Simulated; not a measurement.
## Electronic structure of CH7BSSi in real space

```xyz
11

B    -0.3398    0.2774   -0.2605
Si    1.4325   -0.6571   -0.0260
S    -0.7138    1.1388   -1.7726
H     0.4233    0.9184   -2.4552
C    -1.4334    0.2789    0.8597
H     1.2308   -2.1134    0.2263
H     2.3062   -0.5154   -1.2259
H     2.1691   -0.1046    1.1475
H    -2.3493    0.8188    0.6084
H    -1.7028   -0.7516    1.1184
H    -1.0228    0.7098    1.7801
```

The reactant side of a reaction path; geometry: PBE0-D4/def2-TZVP.

Method: RKS PBE0-D4/def2-TZVPP.

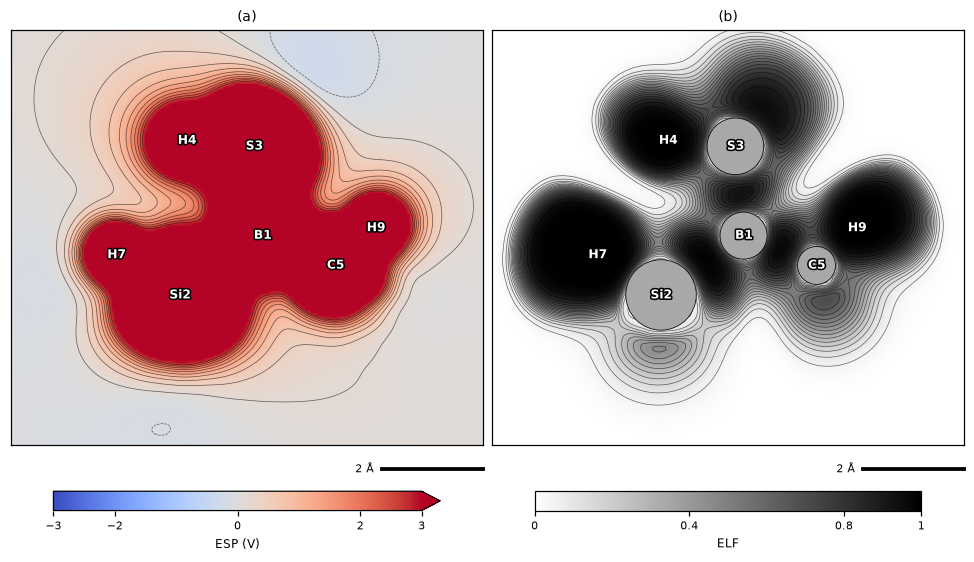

Figure 1. (a) molecular electrostatic potential; (b) ELF on the plane of atoms B1, Si2 and H7. Grey discs cover the atomic cores in the ELF map.

### What do the fields say about this system?

The section cuts through B, Si, S, H and C sites.
C–B (1.57 Å): the ELF peaks at about 0.95 between the atoms; localised, covalent bonding.
B–S (1.78 Å): the ELF peaks at about 0.95 between the atoms (a covalent bond).
Si–B (2.02 Å): the ELF peaks at about 1 between the atoms (localised, covalent bonding).
C–H (1.09 Å): the ELF climbs to about 1 towards the hydrogen, as it does in any bond to H (an ordinary covalent bond to hydrogen).
S–H (1.34 Å): the ELF climbs to about 1 towards the hydrogen.
The ELF also peaks beside S3, away from the bonds: lone-pair regions.
In this plane, outside the dense part of the molecule, the potential is most negative (−0.3 V) near S3.

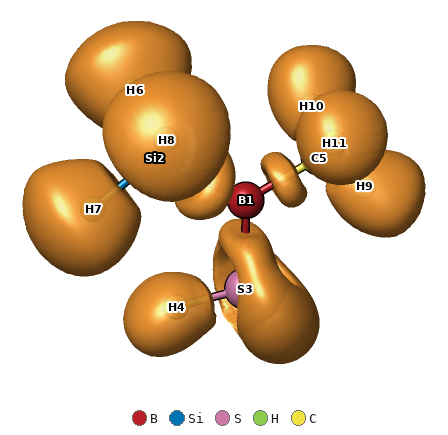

Figure 2. Isosurface of the ELF at 0.8 (orange), seen at a tilt. Core shells and regions of very low density are left out.

### What do the ELF domains correspond to?

The surface consists of one region between bonded B–C atoms (shared pairs), one region between bonded B–Si atoms (shared pairs), seven regions around hydrogen nuclei and one region on S in which the atom's valence shell and bonds are merged.

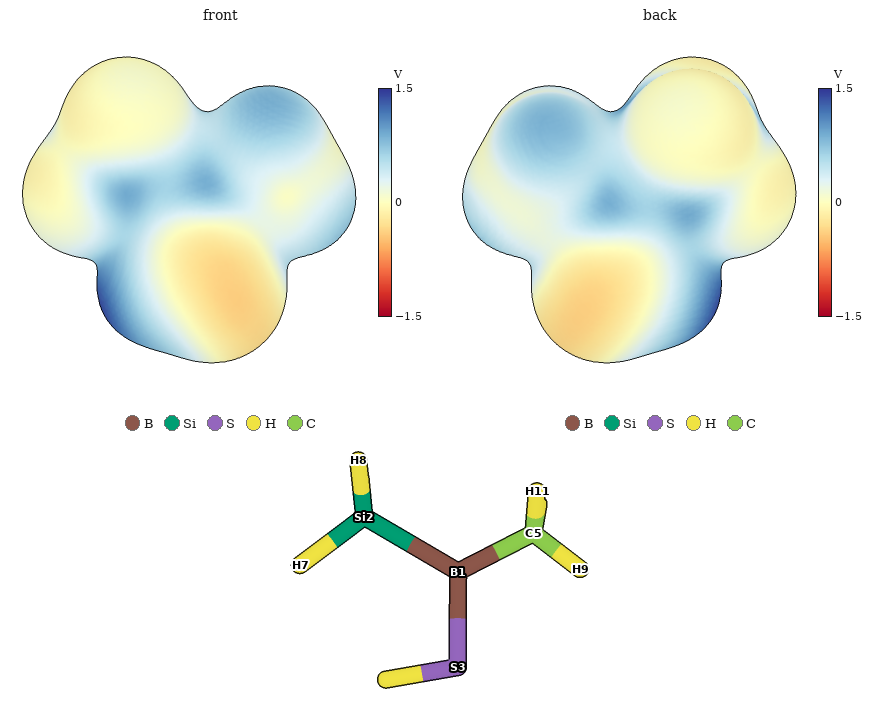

Figure 3. The electrostatic potential painted on the density surface at 0.002 e/bohr³, seen from the front and from behind; red is negative and blue positive. The bare structure is drawn below in the same view.

### Where is the surface potential most negative and most positive?

The most negative region (about −0.4 V) lies over S3, the most positive (about +1.3 V) over H4.

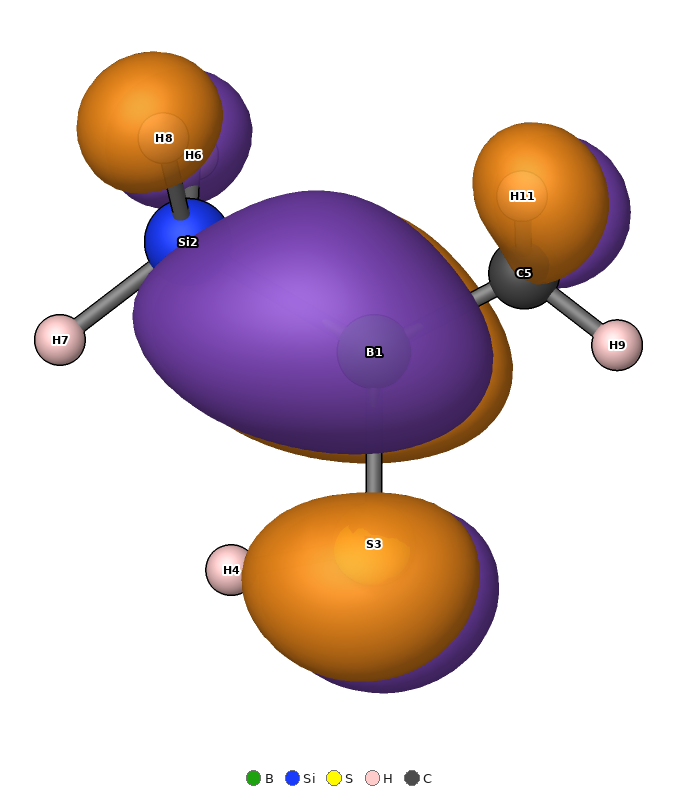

Figure 4. The LUMO at ±0.08 Å⁻³ᐟ² (orange and purple are the two phases), seen across its widest extent.

### Describe this orbital and give its energy.

By Hirshfeld shares it lies mainly on B1 (about 40 %), S3 (about 20 %), Si2 (about 15 %) and C5 (about 5 %). Its energy is −1.41 eV.

Timing: the PBE0-D4/def2-TZVPP run behind this (11 atoms in its input) took 1.4 s of wall time on 4 threads of AMD EPYC 9R45. Launch command: `dft run in.yaml --threads 4 --pin off --events-out ev --progress --plain --max-ram 9574MiB`. The host was shared, so the time is rough. The program was a development build.
